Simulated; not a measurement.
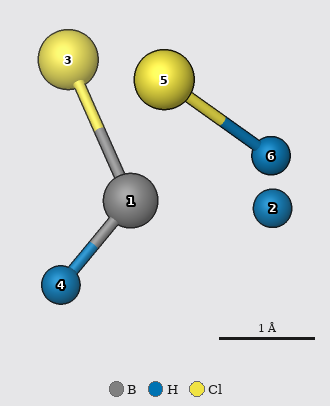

The input geometry (ball-and-stick view, seen at a tilt; atoms are numbered from 1 in the order of the input). Bond lengths as drawn: B–Cl 1.86 Å, B–H 1.19 Å and Cl–H 1.53 Å.

**Run report: BH3Cl2, geometry relaxation**

System: BH3Cl2.
Method: RKS revPBE-D4/def2-mTZVP.

The input holds or restrains some coordinates. It belongs to a series of runs on one base structure; here: pulled along the bonds that form and break, towards end B. Figures and captions count atoms from 1; the log counts them from 0 in places.

The input:
```yaml
crystal:
  periodic: [false, false, false]
  atoms:
    - { symbol: B, position_ang: [0.0, 0.0, 0.0] }
    - { symbol: H, position_ang: [0.0, 0.0, 1.54] }
    - { symbol: Cl, position_ang: [1.6108, 0.0, -0.93] }
    - { symbol: H, position_ang: [-1.0305, 0.0, -0.595] }
    - { symbol: Cl, position_ang: [0.4607, 1.9974, 0.6811] }
    - { symbol: H, position_ang: [0.197, 0.8543, 1.6586] }
basis:
  gaussian: { orbitals: def2-mTZVP }
hamiltonian:
  xc: revpbe
  dispersion: d4
relax:
  f_tol: 0.15
  max_steps: 25
  restrain:
    - { distance: [0, 4], at: 1.86, k: 30.0 }
    - { distance: [5, 1], at: 0.66, k: 30.0 }
    - { distance: [0, 1], at: 2.39, k: 30.0 }
    - { distance: [5, 4], at: 2.57, k: 30.0 }
```

Machine: 1 thread of Arm Neoverse V1, 24 GiB of memory available, shared host.

Command:
```bash
dft run input.yaml --threads 1 --pin off --max-ram 2048MiB --backend cpu --events-out ev --progress --plain --runs-dir out
```

Output:
```
The last accepted step is kept in [file] (removed where the run ends without a failure and the disk answers)
Engine: dft, aarch64-unknown-linux-gnu
Functional definition: revPBE
  parameter kappa = 1.245
  parameter beta = 0.06672455060314922
  exchange = pbe_x(kappa = kappa, mu = beta*pi^2/3)
  correlation = pbe_c(beta = beta)
764 factors; their error is unknown
mean field evaluation 1: about -25763.4859 eV, gradient 1.7e1 eV
mean field evaluation 2: about -25762.7005 eV, gradient 2.3e1 eV
mean field evaluation 4: about -25764.4832 eV, gradient 1.6e0 eV
mean field evaluation 8: about -25764.4927 eV, gradient 3.7e-2 eV
mean field evaluation 16: about -25764.4687 eV, gradient 1.5e-5 eV
mean field -25764.46868174 eV, -946.8267602700 hartree, gradient 1.5e-5 eV, S^2 0.000000; 0 other end points of the search recorded, 0 dependent functions left out
the calculation of the forces begins
reference -25764.46872715 eV, -946.8267619388 hartree; 21, 21 occupied and 51, 51 virtual orbitals, 764 factors
relax step   1: F+E_penalty+E_count = -25764.84933222 eV  Δ(F+E_penalty+E_count) = +0.000e0 eV  max|allowed force component| = 3.505e0 eV/Å  E_restraint = 29.26300765 eV  max|allowed force component, restraints' pulls added| = 2.875e1 eV/Å  Δτ_max = 0.0000 Å  (25 SCF iters, accepted)
  distance B 0 - Cl 4 = 2.1600 Å
  distance H 5 - H 1 = 0.8847 Å
  distance B 0 - H 1 = 1.5400 Å
  distance H 5 - Cl 4 = 1.5270 Å
these checks for a lower state are left out or cut short: starts, cluster_reference, orbital_swaps, neighbouring_geometries, increment
764 factors; their error is unknown
mean field -25764.97241498 eV, -946.8452721250 hartree, gradient 1.0e-5 eV, S^2 0.000000; 0 other end points of the search recorded, 0 dependent functions left out
[... from here on the field's lines of each further geometry are left out, up to the last ...]
relax step   2: F+E_penalty+E_count = -25765.34037397 eV  Δ(F+E_penalty+E_count) = -4.910e-1 eV  max|allowed force component| = 3.734e0 eV/Å  E_restraint = 12.15836524 eV  max|allowed force component, restraints' pulls added| = 1.755e1 eV/Å  Δτ_max = 0.1949 Å  (33 SCF iters, accepted)
relax step   3: F+E_penalty+E_count = -25766.27651268 eV  Δ(F+E_penalty+E_count) = -9.361e-1 eV  max|allowed force component| = 3.801e0 eV/Å  E_restraint = 3.25466617 eV  max|allowed force component, restraints' pulls added| = 9.385e0 eV/Å  Δτ_max = 0.1950 Å  (32 SCF iters, accepted)
relax step   4: F+E_penalty+E_count = -25767.20947403 eV  Δ(F+E_penalty+E_count) = -9.330e-1 eV  max|allowed force component| = 2.398e0 eV/Å  E_restraint = 0.18426156 eV  max|allowed force component, restraints' pulls added| = 2.614e0 eV/Å  Δτ_max = 0.1947 Å  (33 SCF iters, accepted)
relax step   5: F+E_penalty+E_count = -25767.42490824 eV  Δ(F+E_penalty+E_count) = -2.154e-1 eV  max|allowed force component| = 1.654e0 eV/Å  E_restraint = 0.12279945 eV  max|allowed force component, restraints' pulls added| = 1.978e0 eV/Å  Δτ_max = 0.1998 Å  (35 SCF iters, accepted)
relax step   6: F+E_penalty+E_count = -25767.54486280 eV  Δ(F+E_penalty+E_count) = -1.200e-1 eV  max|allowed force component| = 1.010e0 eV/Å  E_restraint = 0.23998020 eV  max|allowed force component, restraints' pulls added| = 3.333e0 eV/Å  Δτ_max = 0.1953 Å  (28 SCF iters, accepted)
relax step   7: F+E_penalty+E_count = -25767.63630094 eV  Δ(F+E_penalty+E_count) = -9.144e-2 eV  max|allowed force component| = 1.632e0 eV/Å  E_restraint = 0.05994933 eV  max|allowed force component, restraints' pulls added| = 5.927e-1 eV/Å  Δτ_max = 0.2000 Å  (27 SCF iters, accepted)
relax step   8: F+E_penalty+E_count = -25767.66215382 eV  Δ(F+E_penalty+E_count) = -2.585e-2 eV  max|allowed force component| = 1.556e0 eV/Å  E_restraint = 0.05958282 eV  max|allowed force component, restraints' pulls added| = 1.196e-1 eV/Å  Δτ_max = 0.1158 Å  (28 SCF iters, accepted)
relax step   9: F+E_penalty+E_count = -25767.68114387 eV  Δ(F+E_penalty+E_count) = -1.899e-2 eV  max|allowed force component| = 1.262e0 eV/Å  E_restraint = 0.17987870 eV  max|allowed force component, restraints' pulls added| = 3.104e0 eV/Å  Δτ_max = 0.1975 Å  (26 SCF iters, rejected (line search))
relax step  10: F+E_penalty+E_count = -25767.66693005 eV  Δ(F+E_penalty+E_count) = -4.776e-3 eV  max|allowed force component| = 1.487e0 eV/Å  E_restraint = 0.06349066 eV  max|allowed force component, restraints' pulls added| = 1.525e-1 eV/Å  Δτ_max = 0.0298 Å  (29 SCF iters, accepted)
the calculation of the forces begins
reference -25767.32832780 eV, -946.9318503242 hartree; 21, 21 occupied and 51, 51 virtual orbitals, 764 factors
relax step  11: F+E_penalty+E_count = -25767.66357364 eV  Δ(F+E_penalty+E_count) = +3.356e-3 eV  max|allowed force component| = 1.570e0 eV/Å  E_restraint = 0.05951059 eV  max|allowed force component, restraints' pulls added| = 1.078e-2 eV/Å  Δτ_max = 0.0204 Å  (29 SCF iters, accepted)
  distance B 0 - Cl 4 = 1.8239 Å
  distance H 5 - H 1 = 0.7100 Å
  distance B 0 - H 1 = 2.3973 Å
  distance H 5 - Cl 4 = 2.5803 Å
764 factors; their error is unknown
mean field evaluation 96: about -25767.2691 eV, gradient 6.2e0 eV
```

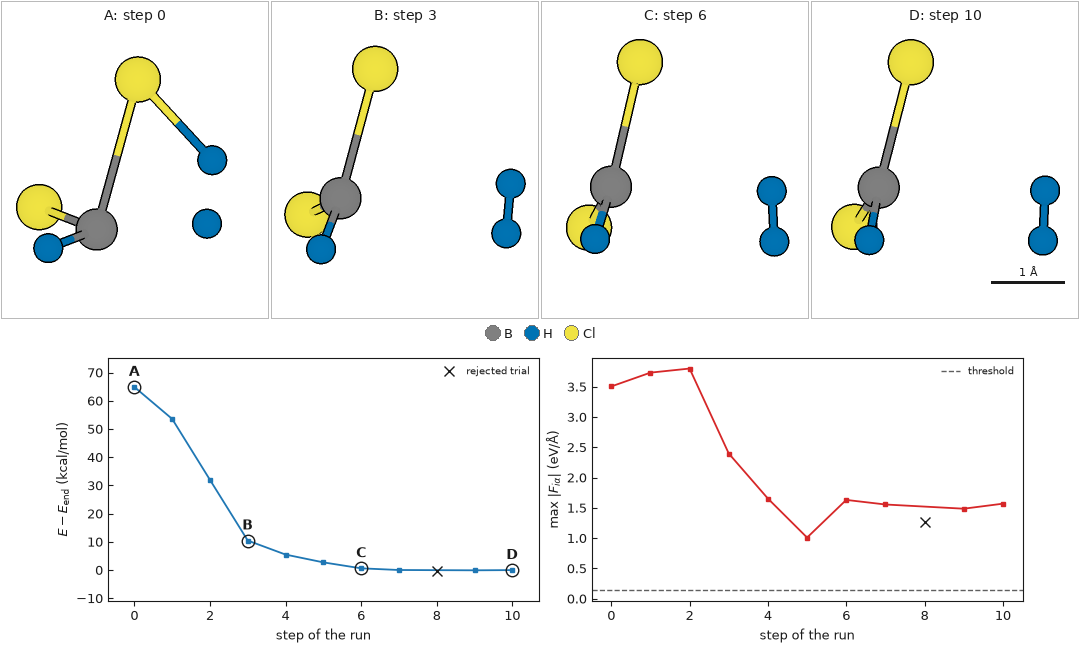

Frames of the restrained relaxation (ball-and-stick view, seen at a tilt) above the curves, on which the letters mark them (the first geometry is step 0 here and step 1 in the log).

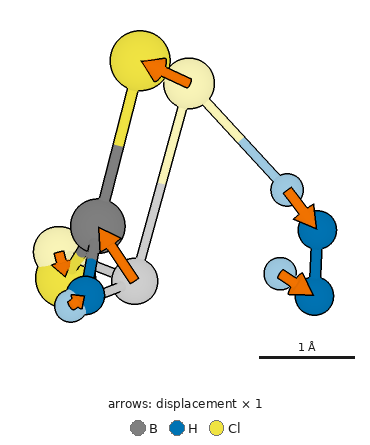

Start (faint) and end (solid) with the displacements as orange arrows, at true length (ball-and-stick view, seen at a tilt). The two geometries are laid on each other by the best rigid fit. Over 10 geometry steps the energy falls by 64.9 kcal/mol. The largest force component goes from 3.5 to 1.6 eV/Å. The line search rejected the trial step at point 8 (counted from 0) and went back. The atom that moves furthest after the best rigid fit is B1 (0.70 Å). By element the largest moves are B 0.70 Å, Cl 0.61 Å, H 0.53 Å. Among the contacts that change: Cl5–H6 1.527 → 2.580 Å, B1–Cl5 2.160 → 1.824 Å, H2–H6 0.885 → 0.710 Å, B1–Cl3 1.860 → 1.750 Å. Bonds break: Cl5–H6 (1.53 → 2.58 Å). Among the angles that change: Cl3–B1–Cl5 88.5° → 120.2°, H4–B1–Cl5 110.0° → 118.6°. (Atoms are counted from 1 in the order of the input.)

```
mean field -25767.32828219 eV, -946.9318486481 hartree, gradient 9.7e-6 eV, S^2 0.000000; 1 other end points of the search recorded, 0 dependent functions left out
the calculation of the forces begins
reference -25767.32832780 eV, -946.9318503242 hartree; 21, 21 occupied and 51, 51 virtual orbitals, 764 factors
Total energy: -25767.66361924 eV, -946.9441720575 hartree
Atom 0 at     0.155153     0.567326    -0.362999 Å, force     0.066821     1.110894     0.108852 eV/Å
Atom 1 at     0.059923    -0.248355     1.889231 Å, force    -0.046744    -1.569859     0.066777 eV/Å
Atom 2 at     1.595303    -0.298970    -0.850276 Å, force    -0.001246    -0.000246     0.000313 eV/Å
Atom 3 at    -0.919600     0.064837    -0.445499 Å, force     0.010780     0.006169     0.000963 eV/Å
Atom 4 at     0.267845     2.308617     0.167881 Å, force    -0.045039    -0.819762    -0.531378 eV/Å
Atom 5 at     0.079376     0.458246     1.956363 Å, force     0.015429     1.272804     0.354472 eV/Å
Dipole moment:    -0.076370    -0.140567     0.034047 e Å
```

Trajectory as extended XYZ (Å, eV, eV/Å), 11 frames, from step=1 to step=11:
```
6
Properties=species:S:1:pos:R:3:forces:R:3 step=1 energy=-25764.84933
B     0.0000    0.0000    0.0000    2.1137   1.9757   0.2982
H     0.0000    0.0000    1.5400   -0.6069  -3.5055  -1.0755
Cl    1.6108    0.0000   -0.9300   -1.0351  -1.6688   0.4315
H    -1.0305    0.0000   -0.5950   -0.1710  -0.4021   0.4769
Cl    0.4607    1.9974    0.6811   -0.5858   2.4186   0.0984
H     0.1970    0.8543    1.6586    0.2851   1.1819  -0.2295
6
Properties=species:S:1:pos:R:3:forces:R:3 step=2 energy=-25765.34037
B     0.0312    0.1243   -0.1282    2.6490   3.7336  -0.3923
H    -0.0046   -0.0356    1.7282   -0.3947  -2.0302   0.1235
Cl    1.6257   -0.0239   -0.9461   -0.9326  -1.7255   0.2626
H    -1.0408   -0.0041   -0.6008   -0.3437  -0.6999   0.5539
Cl    0.4636    2.0848    0.5211   -0.9973   0.4477  -0.5540
H     0.1628    0.7062    1.7806    0.0193   0.2744   0.0063
6
Properties=species:S:1:pos:R:3:forces:R:3 step=3 energy=-25766.27651
B     0.0749    0.2754   -0.2434    0.9923   3.8010  -0.5371
H    -0.0146   -0.0757    1.8603   -0.8253  -3.7014   0.2375
Cl    1.6248   -0.0510   -0.9489    0.0777  -1.7927  -0.3253
H    -1.0429   -0.0165   -0.5901    0.4329  -0.3941   0.6575
Cl    0.4582    2.1372    0.3725   -1.2829  -0.5902  -0.5270
H     0.1377    0.5823    1.9043    0.6052   2.6774   0.4944
6
Properties=species:S:1:pos:R:3:forces:R:3 step=4 energy=-25767.20947
B     0.0997    0.4413   -0.3424    0.4448   2.1117  -0.4200
H    -0.0346   -0.1530    1.9402   -0.5577  -2.3983  -0.0373
Cl    1.6367   -0.1116   -0.9621   -0.0816  -1.2135  -0.2212
H    -1.0152   -0.0191   -0.5604    0.8116   0.1579   0.4539
Cl    0.4232    2.1807    0.2421   -1.0837  -0.5675  -0.2971
H     0.1282    0.5134    2.0374    0.4666   1.9097   0.5216
6
Properties=species:S:1:pos:R:3:forces:R:3 step=5 energy=-25767.42491
B     0.0690    0.5111   -0.3510    0.8075   1.6542   0.0195
H    -0.0375   -0.2042    1.9046   -0.5455  -1.3876   0.2108
Cl    1.6294   -0.1821   -0.7753   -0.3278  -0.7327  -0.2047
H    -1.0210    0.0142   -0.5331    0.5205   0.2189   0.2026
Cl    0.3488    2.2638    0.1964   -0.9103  -0.7609  -0.4946
H     0.2493    0.4488    1.9130    0.4556   1.0081   0.2663
6
Properties=species:S:1:pos:R:3:forces:R:3 step=6 energy=-25767.54486
B     0.0605    0.5845   -0.3583    1.0102   0.7932   0.1975
H    -0.1130   -0.2229    1.9019    0.5568   0.5507   0.1280
Cl    1.6288   -0.2333   -0.6580   -0.7351  -0.0558  -0.2114
H    -1.0088    0.0333   -0.5009    0.4540   0.3574   0.0303
Cl    0.2705    2.3338    0.1400   -0.6119  -0.8383  -0.5357
H     0.4000    0.3563    1.8300   -0.6740  -0.8072   0.3913
6
Properties=species:S:1:pos:R:3:forces:R:3 step=7 energy=-25767.63630
B     0.1575    0.5774   -0.3312   -0.5510   0.9963  -0.1906
H     0.0014   -0.2473    1.9132   -0.5067  -1.6320   0.2100
Cl    1.5799   -0.3262   -0.7731    0.2449   0.0318   0.0162
H    -0.9265    0.0940   -0.5071    0.1989   0.0414   0.1630
Cl    0.2019    2.3301    0.1564    0.1595  -0.8044  -0.4172
H     0.2238    0.4236    1.8965    0.4544   1.3668   0.2187
6
Properties=species:S:1:pos:R:3:forces:R:3 step=8 energy=-25767.66215
B     0.1468    0.5695   -0.3570    0.2000   1.1367   0.0853
H     0.0345   -0.2535    1.8920   -0.1759  -1.5564   0.1028
Cl    1.5954   -0.2928   -0.8296   -0.0113  -0.0217  -0.0130
H    -0.9221    0.0637   -0.4483   -0.0659  -0.0078   0.0082
Cl    0.2646    2.3147    0.1601   -0.0870  -0.8230  -0.5044
H     0.1188    0.4502    1.9375    0.1401   1.2721   0.3210
6
Properties=species:S:1:pos:R:3:forces:R:3 step=9 energy=-25767.68114 accepted=F
B     0.1619    0.5462   -0.3808    0.3604   1.2617   0.1449
H     0.0905   -0.2365    1.8885   -0.0767   0.1701   0.2982
Cl    1.6041   -0.2575   -0.9588   -0.0471  -0.1836  -0.0170
H    -0.9062    0.0344   -0.4131   -0.0657  -0.0329  -0.0184
Cl    0.3326    2.2715    0.1798   -0.2255  -0.7152  -0.5225
H    -0.0449    0.4936    2.0390    0.0545  -0.5001   0.1148
6
Properties=species:S:1:pos:R:3:forces:R:3 step=10 energy=-25767.66693
B     0.1523    0.5668   -0.3633    0.1225   1.1370   0.1110
H     0.0426   -0.2479    1.8890   -0.1147  -1.4868   0.0700
Cl    1.5947   -0.2943   -0.8481    0.0292  -0.0327  -0.0147
H    -0.9181    0.0622   -0.4492   -0.0546  -0.0124   0.0045
Cl    0.2669    2.3067    0.1675   -0.0640  -0.7936  -0.5221
H     0.0996    0.4582    1.9588    0.0817   1.1886   0.3513
6
Properties=species:S:1:pos:R:3:forces:R:3 step=11 energy=-25767.66357
B     0.1552    0.5673   -0.3630    0.0668   1.1109   0.1089
H     0.0599   -0.2484    1.8892   -0.0467  -1.5699   0.0668
Cl    1.5953   -0.2990   -0.8503   -0.0012  -0.0002   0.0003
H    -0.9196    0.0648   -0.4455    0.0108   0.0062   0.0010
Cl    0.2678    2.3086    0.1679   -0.0450  -0.8198  -0.5314
H     0.0794    0.4582    1.9564    0.0154   1.2728   0.3545
```

Results in brief:

- outcome: converged under the restraints of the input
- total energy: −25767.6636 eV
- mean-field energy: −25767.3283 eV
- largest force (length of the vector) at the end, held atoms and coordinates included: 1.572 eV/Å
- wall time: 20 s
- peak memory: 0.12 GiB
